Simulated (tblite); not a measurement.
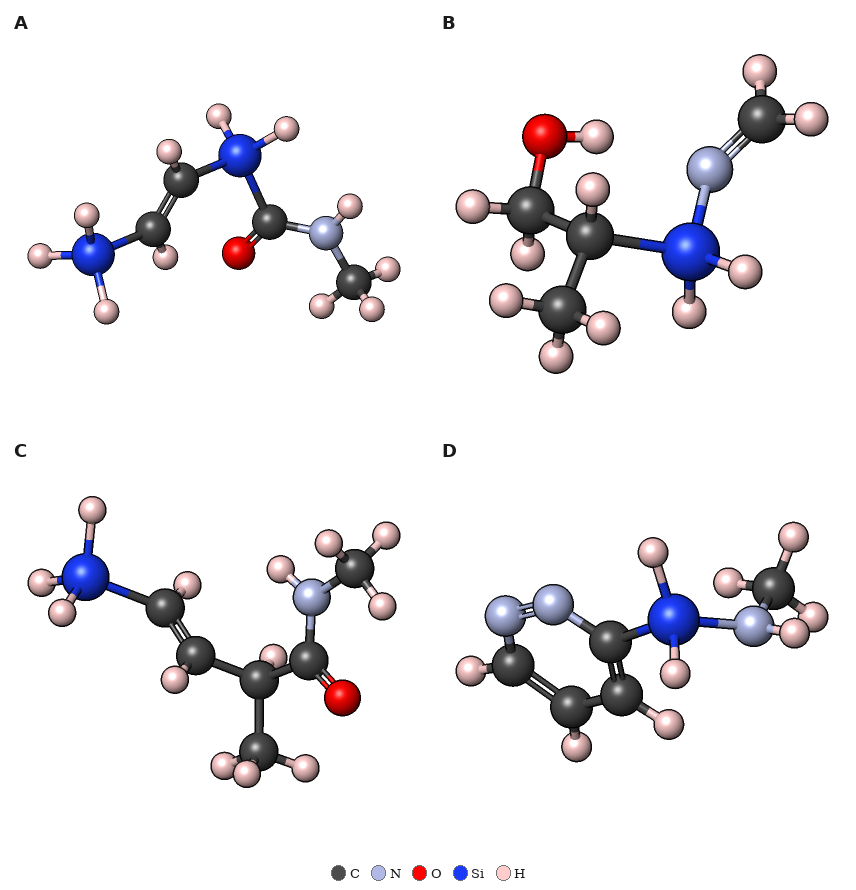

Figure made from data computed with tblite.

Match each picture to its SMILES.
(1) C=N[SiH2][C@H](C)CO
(2) CNC(=O)[SiH2]/C=C/[SiH3]
(3) CN[SiH2]c1cccnn1
(4) CNC(=O)[C@@H](C)/C=C/[SiH3]

Answer. A is (2), B is (1), C is (4), D is (3).

Cost: 4 timed runs behind this (inputs of 18 to 22 atoms) took 1 to 1.7 s of wall time each, on one thread of Arm Neoverse N1. The hosts were shared with other jobs, which can slow a run.
